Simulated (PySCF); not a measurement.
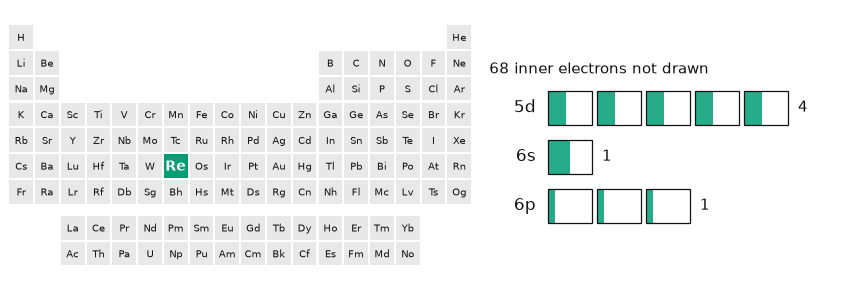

Figure 1. Left, the place of rhenium in the periodic table; right, the outer shells of the nominal configuration: a box for each of the 2l + 1 orbitals, shaded by the share of the shell that is filled, with the electron count at the right.

## Run report: Re⁺, atomic calculation

Re⁺, configuration 1s2 2s2 2p6 3s2 3p6 3d10 4s2 4p6 4d10 4f14 5s2 5p6 5d4 6s1 6p1, multiplicity 7. Computed at this level: unrestricted HF, aug-cc-pVQZ-PP with ECP60, scalar-relativistic core potential (PySCF).

Input file:
```python
from pyscf import gto, scf, dft, mp, cc
mol = gto.M(atom="Re 0 0 0", charge=1, spin=6, symmetry="D2h",
            basis="aug-cc-pVQZ-PP",
            ecp="aug-cc-pVQZ-PP")
mf = scf.UHF(mol)
mf.irrep_nelec = {'Ag': (3, 1), 'B1g': (1, 0), 'B2g': (1, 0), 'B3g': (1, 0), 'B1u': (2, 1), 'B2u': (1, 1), 'B3u': (1, 1)}
mf.kernel()
```

The script is an equivalent of what the driver set up; the driver started from orbitals of its own, so the log can be shorter than this script's would be, and it computed the properties (radii, ⟨L²⟩, response) afterwards. It held the occupations shell by shell, which the script's counts by irreducible representation don't always enforce.

Hardware: 1 CPU thread, shared host.

The program's output (extracts):
```
damping factor = 0
level_shift factor = 0
DIIS = <class 'pyscf.scf.diis.CDIIS'>
diis_start_cycle = 1
diis_space = 10
diis_damp = 0
SCF conv_tol = 1e-09
SCF conv_tol_grad = None
number electrons alpha = 10  beta = 4
cycle= 1 E= -77.3781997616459  delta_E= -0.00624  |g|= 0.0267  |ddm|= 0.0765
cycle= 2 E= -77.3792297969189  delta_E= -0.00103  |g|= 0.0132  |ddm|= 0.0461
cycle= 3 E= -77.380244777485  delta_E= -0.00101  |g|= 0.0133  |ddm|= 0.0522
cycle= 4 E= -77.3770961867612  delta_E= 0.00315  |g|= 0.0112  |ddm|= 0.174
cycle= 5 E= -77.3755228795314  delta_E= 0.00157  |g|= 0.0102  |ddm|= 0.117
cycle= 6 E= -77.3742316424192  delta_E= 0.00129  |g|= 0.00318  |ddm|= 0.183
cycle= 7 E= -77.3740846989021  delta_E= 0.000147  |g|= 0.00654  |ddm|= 0.0762
cycle= 8 E= -77.3741035528637  delta_E= -1.89e-05  |g|= 0.00159  |ddm|= 0.00967
cycle= 9 E= -77.3741048661066  delta_E= -1.31e-06  |g|= 4.95e-05  |ddm|= 0.00337
cycle= 10 E= -77.3741048670857  delta_E= -9.79e-10  |g|= 3.83e-05  |ddm|= 0.000325
cycle= 11 E= -77.3741048675018  delta_E= -4.16e-10  |g|= 8.62e-06  |ddm|= 0.000143
converged SCF energy = -77.3741048675018  <S^2> = 12.004209  2S+1 = 7.0012024
```

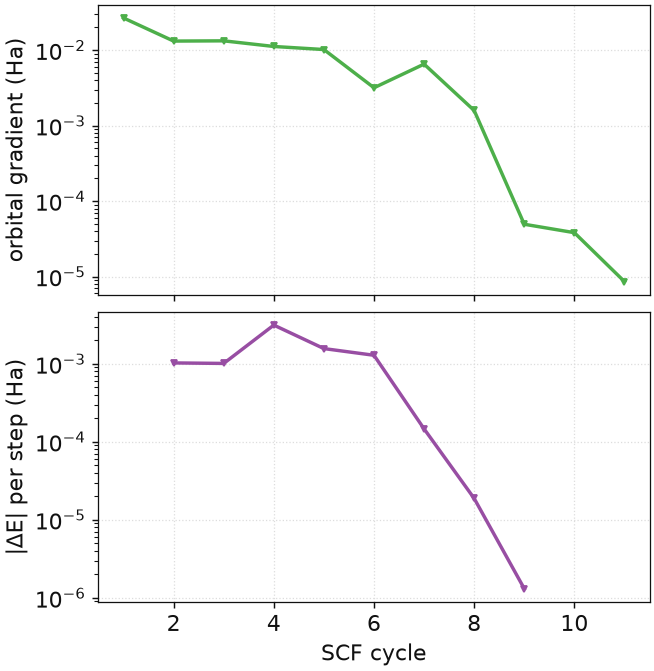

Figure 2. Convergence: orbital gradient and change of the energy from step to step (the smallest changes aren't drawn) against the SCF cycle. The residual comes down, with one marked jump up, by a factor of about 2, at step 7. It goes from 0.027 to 8.6×10⁻⁶ in 11 steps.

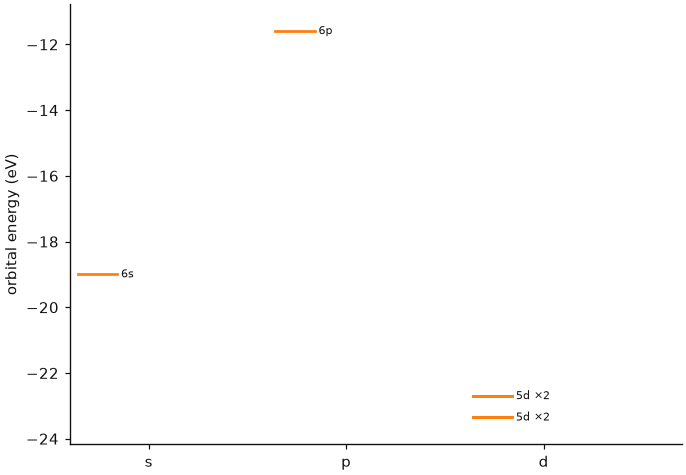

Figure 3. Orbital energies of the mean field, from the top down to −23.4 eV, by angular momentum, α spin at the left of each column and β at the right; ×n counts the orbitals under one label. The highest filled orbital is 6p α at −11.6 eV, the lowest empty one d α at −10.3 eV.

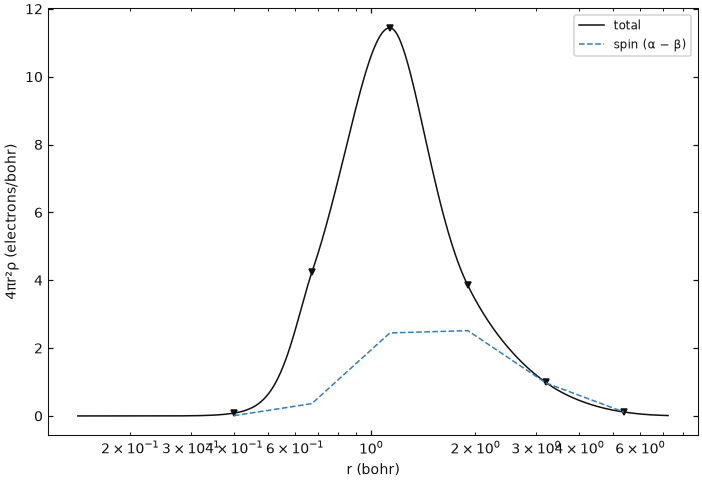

Figure 4. Spherically averaged radial density 4πr²ρ of the mean field (valence electrons alone, under a core potential) and its spin part; markers are the stored points, which are sparse, and the line is a monotone interpolation between them. The largest stored value is 11.4 electrons/bohr at r = 1.1 bohr. Root-mean-square radii of the shells: 5s 1.12, 5p 1.29, 5d 1.89, 6s 2.86, 6p 3.81 bohr.

Summary:

- outcome: converged
- total energy (valence electrons, under a core potential): −77.374105 hartree
- ⟨S²⟩: 12.004
- ⟨L²⟩: 7.41
- SCF iterations: 11
- CPU time: 8.5 s (integrals apart)

Notes:

This is not the ground configuration of the species. ⟨L²⟩ departs from that of the intended term, so the determinant mixes terms.
